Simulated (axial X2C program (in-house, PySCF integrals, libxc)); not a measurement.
# BrC: EOM-EA-CCSD levels

Aim: EOM-EA-CCSD levels of BrC, with spin–orbit coupling in the Hamiltonian from the start.

The runs use an in-house X2C program for linear molecules on PySCF integrals; two-component X2C with atomic mean-field terms, Br dyall-acv3z, C dyall-av3z.

All values are calculated.

## (1) Input

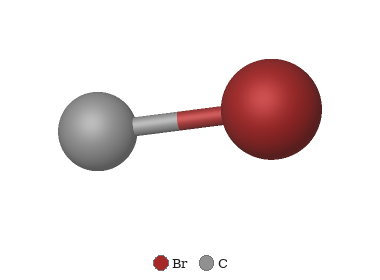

The two atoms at 1.890 Å (bromine red, carbon grey).

task.json

```json
{
 "zs": [
  35,
  6
 ],
 "q": 0,
 "bas": [
  "dyall-acv3z",
  "dyall-av3z"
 ],
 "r0": 1.89,
 "eom": "ea",
 "thr": -2.0,
 "nmax": 92,
 "grid": [
  1,
  0.96,
  1.045,
  0.92,
  1.09,
  1.15
 ]
}
```

Keys: zs atomic numbers; q charge; bas basis sets; r0 starting distance in Å; eom kind of EOM run; thr threshold in hartree for freezing inner shells (an s shell follows its p shell); nmax most natural virtual spinors; grid distances as factors.

The run is started by

```console
$ python soeom.py task.json out
```

Nuclei are Gaussian, cores are contracted, and the Gaunt term is on.

## (2) EOM-EA-CCSD at 1.813 Å

Reference: the closed shell BrC⁺; 10 electrons correlated, 92 virtual spinors; roots sought by Ω: 1/2: 5, 3/2: 4, 5/2: 2, 7/2: 1.

Output:

```text
two-component X2C + atomic mean field  HF
basis functions 176  fitting functions 932  grid points 5074
iter        total energy     max residual
   1      -2641.005287100     2.40e-01
   2      -2641.029307571     1.48e-02
   3      -2641.031966320     4.52e-02
   4      -2641.033347696     6.87e-03
   5      -2641.033595196     2.72e-03
   6      -2641.033634639     1.50e-03
   7      -2641.033638047     2.89e-04
   8      -2641.033638486     8.75e-05
   9      -2641.033638576     6.53e-05
  10      -2641.033638641     1.78e-05
  11      -2641.033638654     1.25e-05
  12      -2641.033638656     5.15e-06
  13      -2641.033638657     3.73e-06
  14      -2641.033638657     2.67e-06
  15      -2641.033638657     1.23e-06
converged
one-electron -3779.83831008  Coulomb 1174.36477639  exact exchange -95.86032052  xc functional 0.00000000  nuclear repulsion 61.29465764  atomic mean-field constant -0.99444208
correlated 10  virtual 254  natural virtual 92  E(MP2) -0.288433060  MP2 remainder -0.025452171
iter   CCSD correlation   residual
   1     -0.267933068   2.09e-01
   2     -0.281922506   1.21e-01
   3     -0.288928857   4.70e-02
   4     -0.289497954   1.61e-02
   5     -0.289761198   6.83e-03
   6     -0.289798329   2.31e-03
   7     -0.289808720   6.97e-04
   8     -0.289814602   2.44e-04
   9     -0.289811010   1.15e-04
  10     -0.289812791   6.58e-05
  11     -0.289811488   4.30e-05
  12     -0.289811466   2.68e-05
  13     -0.289811310   1.40e-05
  14     -0.289811395   6.91e-06
  15     -0.289811553   3.32e-06
  16     -0.289811564   1.69e-06
(T) -0.020424199  T1 0.0624  D1 0.0923  max T2 0.071
EOM-EA-CCSD roots
2*Omega      energy/Eh   energy/eV  one-particle weight
    1      -0.32239062     -8.7727      0.930
    1      -0.16658992     -4.5331      0.952
    1      -0.12934891     -3.5198      0.000
    1      -0.12187201     -3.3163      0.982
    1      -0.08186283     -2.2276      0.990
    3      -0.32057484     -8.7233      0.932
    3      -0.12931657     -3.5189      0.000
    3      -0.08146846     -2.2169      0.991
    3      -0.05341290     -1.4534      0.048
    5      -0.05217111     -1.4196      0.048
    5      -0.00268018     -0.0729      0.942
    7       0.07090986      1.9296      0.000
```

T1 in the output is the amplitude norm over the root of the electron number; divide by √2 for the Lee–Taylor value.

```tsv
Ω	binding energy (eV)	above lowest (cm⁻¹)	spinor	weight
1/2	8.773	0	70% C pπ, 13% Br dπ, 10% Br pπ	0.93
3/2	8.723	400	68% C pπ, 13% Br dπ, 12% Br pπ	0.93
1/2	4.533	34190	35% Br pσ, 29% Br dσ, 20% C pσ	0.95
1/2	3.316	44010	42% C sσ, 35% Br sσ, 9% C pσ	0.98
1/2	2.228	52790	59% C pπ, 40% Br pπ	0.99
3/2	2.217	52880	60% C pπ, 39% Br pπ	0.99
5/2	0.073	70170	68% Br dδ, 30% C dδ	0.94
```

Run time: 11 s. Hardware: 1 thread of Intel Xeon 6975P-C (Granite Rapids), shared host; peak memory 0.69 GiB.

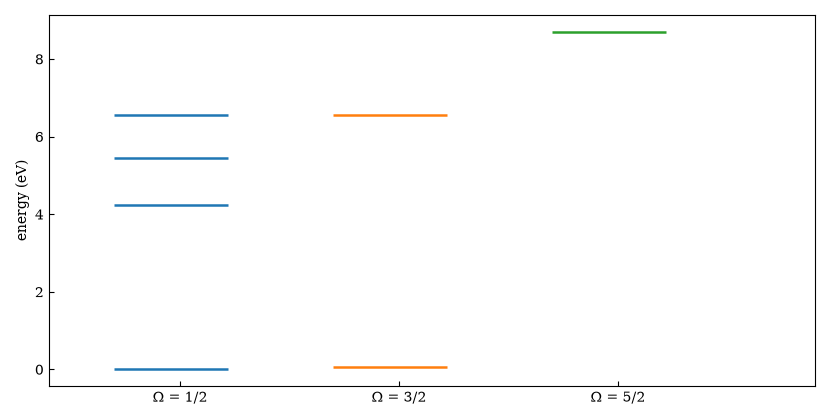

The roots by Ω, from the lowest.

## (3) EOM-EA-CCSD at 1.740 Å

```tsv
Ω	binding energy (eV)	above lowest (cm⁻¹)	spinor	weight
1/2	8.526	0	66% C pπ, 15% Br dπ, 11% Br pπ	0.93
3/2	8.472	440	64% C pπ, 15% Br dπ, 13% Br pπ	0.93
1/2	4.106	35650	36% Br pσ, 33% Br dσ, 15% C pσ	0.96
1/2	3.349	41760	39% C sσ, 35% Br sσ, 11% C pσ	0.91
1/2	2.259	50550	56% C pπ, 43% Br pπ	0.99
3/2	2.247	50640	57% C pπ, 42% Br pπ	0.99
5/2	0.165	67440	69% Br dδ, 29% C dδ	0.93
```

Run time: 11 s. Hardware: 1 thread of Intel Xeon 6975P-C (Granite Rapids), shared host; peak memory 0.69 GiB.

## (4) EOM-EA-CCSD at 1.895 Å

```tsv
Ω	binding energy (eV)	above lowest (cm⁻¹)	spinor	weight
1/2	9.035	0	74% C pπ, 10% Br dπ, 9% Br pπ	0.93
3/2	8.992	350	72% C pπ, 11% Br pπ, 10% Br dπ	0.93
1/2	5.091	31810	35% Br pσ, 25% C pσ, 24% Br dσ	0.95
1/2	3.277	46440	46% C sσ, 35% Br sσ, 7% C pσ	0.98
1/2	2.198	55150	62% C pπ, 37% Br pπ	0.99
3/2	2.188	55220	63% C pπ, 36% Br pπ	0.99
5/2	-0.031	73130	66% Br dδ, 32% C dδ	0.95
```

Wall time 12 s (1 thread of Intel Xeon 6975P-C (Granite Rapids), shared host); peak memory 0.69 GiB.

## (5) EOM-EA-CCSD at 1.668 Å

```tsv
Ω	binding energy (eV)	above lowest (cm⁻¹)	spinor	weight
1/2	8.272	0	61% C pπ, 17% Br dπ, 12% Br pπ	0.93
3/2	8.213	470	59% C pπ, 17% Br dπ, 13% Br pπ	0.94
1/2	3.784	36190	37% Br dσ, 33% Br pσ, 15% C sσ	0.96
1/2	3.372	39520	34% Br sσ, 32% C sσ, 14% C pσ	0.98
1/2	2.295	48210	53% C pπ, 45% Br pπ	0.99
3/2	2.281	48320	54% C pπ, 44% Br pπ	0.99
5/2	0.250	64700	70% Br dδ, 27% C dδ	0.90
```

Wall time 11 s (1 thread of Intel Xeon 6975P-C (Granite Rapids), shared host); peak memory 0.69 GiB.

## (6) EOM-EA-CCSD at 1.976 Å

```tsv
Ω	binding energy (eV)	above lowest (cm⁻¹)	spinor	weight
1/2	9.278	0	78% C pπ, 9% Br dπ, 8% Br pπ	0.92
3/2	9.241	310	76% C pπ, 10% Br pπ, 9% Br dπ	0.93
1/2	5.677	29040	36% Br pσ, 28% C pσ, 19% Br dσ	0.94
1/2	3.239	48710	48% C sσ, 34% Br sσ	0.98
1/2	2.174	57300	65% C pπ, 33% Br pπ	0.99
3/2	2.166	57360	67% C pπ, 32% Br pπ	0.99
```

Run time: 13 s. Hardware: 1 thread of Intel Xeon 6975P-C (Granite Rapids), shared host; peak memory 0.71 GiB.

## (7) EOM-EA-CCSD at 2.085 Å

```tsv
Ω	binding energy (eV)	above lowest (cm⁻¹)	spinor	weight
1/2	9.567	0	82% C pπ, 7% Br pπ, 7% Br dπ	0.92
3/2	9.534	260	81% C pπ, 8% Br pπ, 7% Br dπ	0.92
1/2	6.427	25330	39% Br pσ, 31% C pσ, 14% Br dσ	0.94
1/2	3.194	51400	52% C sσ, 34% Br sσ	0.98
1/2	2.156	59770	67% C pπ, 28% Br pπ	0.99
3/2	2.147	59840	71% C pπ, 28% Br pπ	0.99
```

Wall time 11 s (1 thread of Intel Xeon 6975P-C (Granite Rapids), shared host); peak memory 0.71 GiB.

## (8) Curves of the states

Energies in eV from the lowest point of the lowest state; states are followed by energy order within each Ω.

```tsv
R (Å)	(1)Ω=1/2	(1)Ω=3/2	(2)Ω=1/2	(5)Ω=1/2	(3)Ω=3/2
1.668	0.2922	0.3511	4.7797	6.2689	6.2827
1.740	0.0633	0.1177	4.4833	6.3303	6.3425
1.813	0.0000	0.0494	4.2396	6.5451	6.5558
1.895	0.0659	0.1094	4.0097	6.9036	6.9129
1.976	0.2287	0.2666	3.8298	7.3327	7.3408
2.085	0.5347	0.5674	3.6749	7.9457	7.9543
```

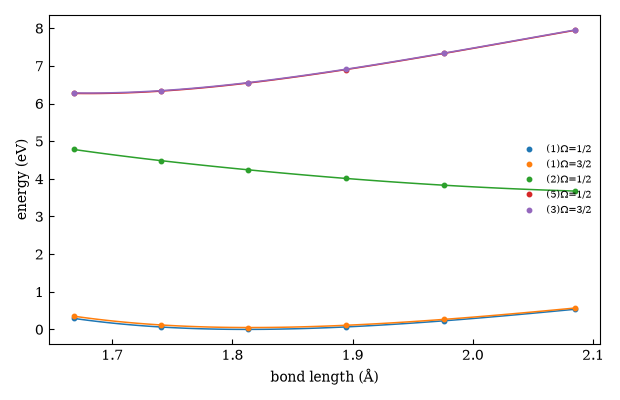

The states along the bond.

Constants where the minimum is well bracketed (masses 78.918 and 12.000 u):

```tsv
state	Te (cm⁻¹)	Re (Å)	ωe (cm⁻¹)
(1)Ω=1/2	0	1.812	759
(1)Ω=3/2	400	1.815	752
```

## (9) What came out

```
               quantity                           value
 lowest root at 1.813 Å               Ω = 1/2, 8.773 eV
              next root  Ω = 3/2, about 400 cm⁻¹ higher
    T1 of the reference                           0.044
lowest state, Re and ωe               1.812 Å, 759 cm⁻¹
```

**Reading.** The added electron is bound by 8.77 eV in a spinor of 70% C pπ, 13% Br dπ, 10% Br pπ. Errors of 0.1 to 0.3 eV are usual at this size, and roots led by higher excitations are left out, so the list is incomplete, and low states of that kind can be missing. The reference has multireference character, which lowers the reliability.
